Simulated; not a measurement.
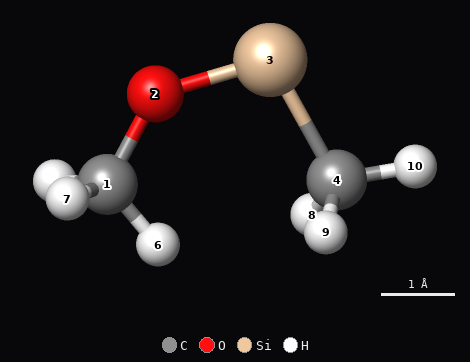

Fig. 1: The input geometry (ball-and-stick view, seen on its broad side; atoms are numbered from 1 in the order of the input).

## Single-point calculation of C2H6OSi

The run: single-point calculation of C2H6OSi. Method and program: B3LYP/6-31G*, RKS.

The geometry comes from this level: PBE0-D4/def2-TZVP.

## The input
```yaml
crystal:
  periodic: [false, false, false]
  atoms:
    - symbol: C
      position_ang: [-0.453800, 1.262700, -0.782500]
    - symbol: O
      position_ang: [0.892900, 1.066700, -0.423500]
    - symbol: Si
      position_ang: [1.695100, -0.124400, 0.380400]
    - symbol: C
      position_ang: [0.308400, -1.365000, 0.803300]
    - symbol: H
      position_ang: [-0.527200, 1.344800, -1.869800]
    - symbol: H
      position_ang: [-1.097200, 0.445700, -0.445300]
    - symbol: H
      position_ang: [-0.809600, 2.197600, -0.342400]
    - symbol: H
      position_ang: [-0.184400, -1.751200, -0.097200]
    - symbol: H
      position_ang: [-0.467600, -0.912400, 1.432500]
    - symbol: H
      position_ang: [0.726300, -2.215800, 1.347400]
basis:
  gaussian:
    orbitals: "6-31G*"
hamiltonian:
  xc: {name: B3LYP}
accuracy: high
output: {orbitals: {seedname: orbitals}}
```

Hardware: 1 thread of Arm Neoverse V2, 24 GiB of memory available, shared host.

Command:
```bash
dft run job.yaml --threads 1 --pin off --max-ram 2610MiB --events-out events.jsonl --progress --plain --runs-dir runs
```

## Output
```
Functional definition: B3LYP
  name "B3LYP"
  parameter a0 = 0.2
  parameter ax = 0.72
  parameter ac = 0.81
  exchange = (1 - a0 - ax)*slater_x + ax*b88_x + a0*exact_x
  correlation = (1 - ac)*vwn_rpa_c + ac*lyp_c
1753 factors; integrals over basis functions are off by at most 3.9e-9 eV
mean field evaluation 1: about -12087.7100 eV, gradient 6.3e1 eV
mean field evaluation 2: about -12071.2502 eV, gradient 1.1e2 eV
mean field evaluation 4: about -12096.0952 eV, gradient 4.9e0 eV
mean field evaluation 8: about -12096.2943 eV, gradient 1.9e-1 eV
mean field evaluation 16: about -12096.2944 eV, gradient 2.1e-5 eV
mean field -12096.29437674 eV, -444.5306191822 hartree, gradient 1.9e-8 eV, S^2 0.000000; 0 other end points of the search recorded, 0 dependent functions left out
reference -12096.29441265 eV, -444.5306205020 hartree; 20, 20 occupied and 56, 56 virtual orbitals, 1753 factors
Total energy: -12096.29441265 eV, -444.5306205020 hartree
```

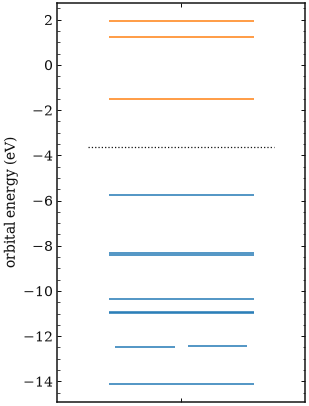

Fig. 2: Orbital energies near the frontier; the dotted line parts filled from empty levels, and levels within 0.02 eV of each other stand side by side. Highest filled −5.77 eV, lowest empty −1.50 eV, 4.27 eV apart.

## Results in brief

| quantity | value |
| --- | --- |
| outcome | converged |
| total energy | −444.530621 hartree |
| basis functions | 76 |
| SCF solution under orbital rotations | stable |
| HOMO | −5.77 eV |
| LUMO | −1.50 eV |
| wall time | 6.6 s |
| peak memory | 0.24 GiB |
